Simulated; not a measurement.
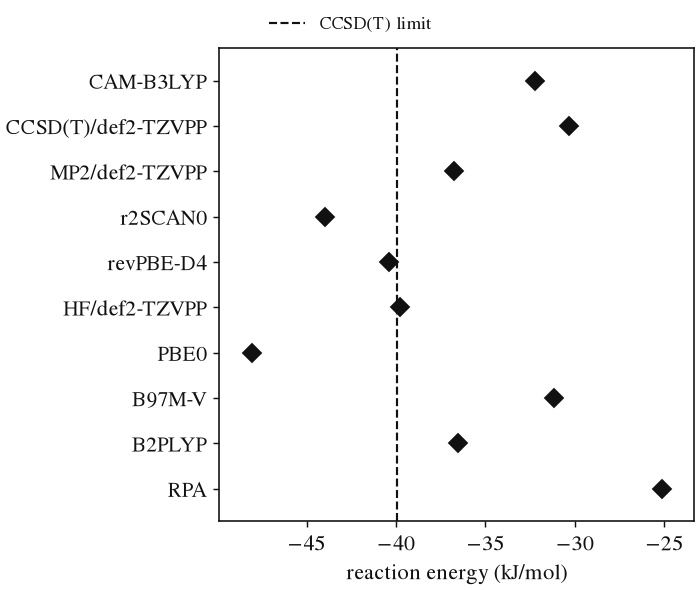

Electronic reaction energy of C₂H₈GeO₂ (C[O][GeH2][O]C) + HI (I) → CH₅GeIO (C[O][GeH2][I]) + CH₄O (CO) (SMILES in brackets) at several levels (functionals in def2-TZVPP unless a basis is named), isolated molecules at PBE0-D4 triple-zeta geometries, minima by their frequencies, no zero-point or thermal terms. The line is frozen-core CCSD(T) at the basis limit (MP2 extrapolated from triple and quadruple zeta, plus CCSD(T) less MP2 in a smaller set). B2PLYP and RPA hold a correlation term that converges slowly with the basis, so part of the distance to the limit is basis error. No dispersion term is added to CAM-B3LYP, r2SCAN0, PBE0 and B2PLYP. The distance of CCSD(T)/def2-TZVPP and MP2/def2-TZVPP to the limit includes basis error. Core potentials past Kr. The limit lies 9.6 kJ/mol from CCSD(T)/def2-TZVPP, so the line itself is uncertain by a part of that.

What range do the values span, the line included?

Answer. From −48.0 kJ/mol (PBE0) to −25.1 kJ/mol (RPA).

Which level comes closest to the line (CCSD(T) limit), and which misses most?

Answer. Closest HF/def2-TZVPP (−39.8 kJ/mol), against −39.9 kJ/mol; farthest RPA (−25.1 kJ/mol).

Known limits of this run: no scalar relativity up to krypton; outer-core shells are correlated without core-valence functions, which makes the correlated values less sure; spin-orbit coupling is left out, and with I it can shift these values; one conformer of each flexible molecule.
